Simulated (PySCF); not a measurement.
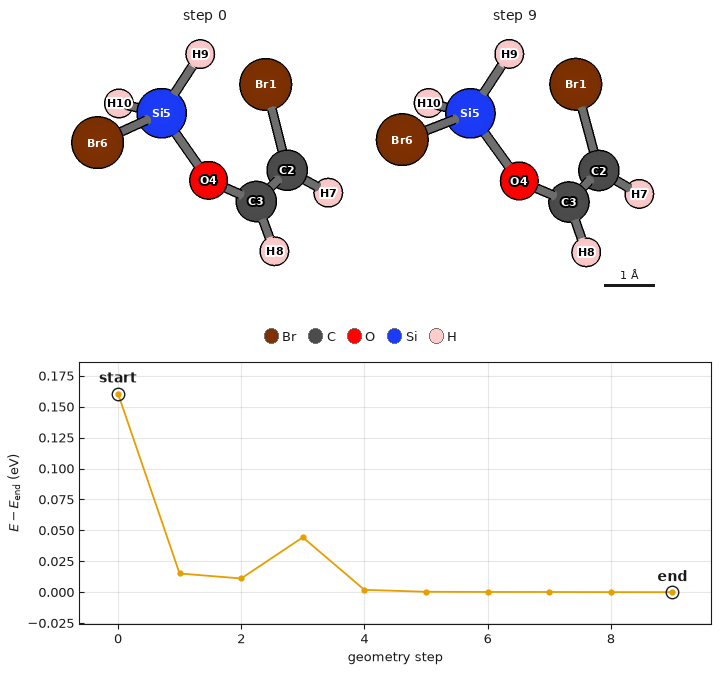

First and last geometry of a relaxation of C2H4Br2OSi, with the history of the run. A ball-and-stick model, seen from a free direction.

The start comes from GFN2-xTB. Its atoms were then displaced at random by about 0.01 Å.

The calculation used PBE0-D3(BJ)/def2-SVP geometry optimisation, gas phase in PySCF. 

### What do the curves and the structures tell?

It converged. The energy falls by 0.161 eV in 9 geometry steps. The largest move after the best rigid fit is that of Br6, 0.13 Å. By element the largest moves are Br 0.13 Å, C 0.06 Å, Si 0.06 Å, H 0.05 Å, O 0.03 Å. Among the contacts that change: Br1–Si5 3.264 → 3.335 Å, C3–O4 1.275 → 1.332 Å, Si5–H10 1.442 → 1.481 Å, O4–Si5 1.645 → 1.677 Å. Bond angles that change, for instance: O4–Si5–Br6 99.8° → 103.6°.

| step | E − E(0), eV |
| --- | --- |
| 0 | 0.0000 |
| 1 | -0.1455 |
| 2 | -0.1496 |
| 3 | -0.1163 |
| 4 | -0.1588 |
| 5 | -0.1603 |
| 6 | -0.1605 |
| 7 | -0.1605 |
| 8 | -0.1606 |
| 9 | -0.1607 |

Cost: the PBE0-D3(BJ)/def2-SVP geometry optimisation behind this (10 atoms in its input) took 2 min on one thread of Arm Neoverse V2, with a peak memory of 0.6 GiB. The host was shared with other jobs, which can slow a run.
